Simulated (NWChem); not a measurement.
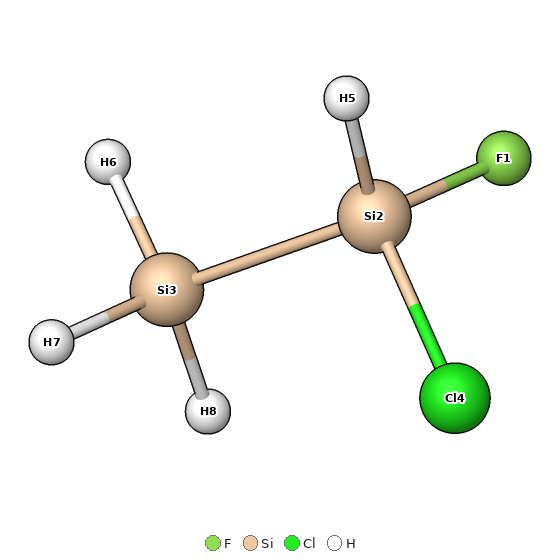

The molecule: Si₂H₄ClF, SMILES F[Si@@H]([SiH3])Cl.

Unscaled harmonic wavenumbers and double-harmonic intensities, B3LYP/6-31G(d) (dispersion D3(BJ)), NWChem, at a geometry relaxed at this level, isolated molecule. Lorentzian lines of 30 cm⁻¹ full width. Close modes add up in the curve.

> Which lines are the most intense, and is the structure a minimum?

The most intense lines lie at 789.2 cm⁻¹ (309.1 km/mol), 2275.8 cm⁻¹ (205.3 km/mol) and 888.5 cm⁻¹ (173.5 km/mol). It has no imaginary mode, so it is a minimum.

| cm⁻¹ | km/mol |
| --- | --- |
| 100.4 | 0.0 |
| 121.2 | 1.7 |
| 182.7 | 11.6 |
| 247.8 | 12.0 |
| 409.3 | 15.7 |
| 514.9 | 48.5 |
| 541.4 | 12.5 |
| 560.7 | 74.6 |
| 789.2 | 309.1 |
| 839.2 | 35.2 |
| 888.5 | 173.5 |
| 922.2 | 15.7 |
| 939.2 | 57.9 |
| 945.0 | 112.2 |
| 2243.4 | 68.9 |
| 2260.4 | 112.9 |
| 2267.1 | 32.6 |
| 2275.8 | 205.3 |

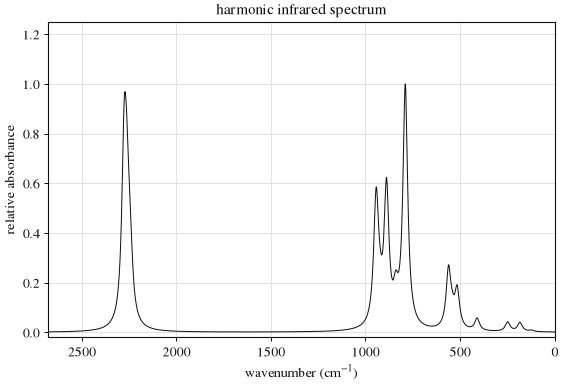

Known limits of this run: double-zeta basis.

Cost: the NWChem run behind this (8 atoms in its input) took 4.1 min of wall time on one thread of Intel Xeon at 2.6 GHz (Ice Lake). The command was `nwchem struct.nw > struct.out`. The host was shared with other jobs, which can slow a run.
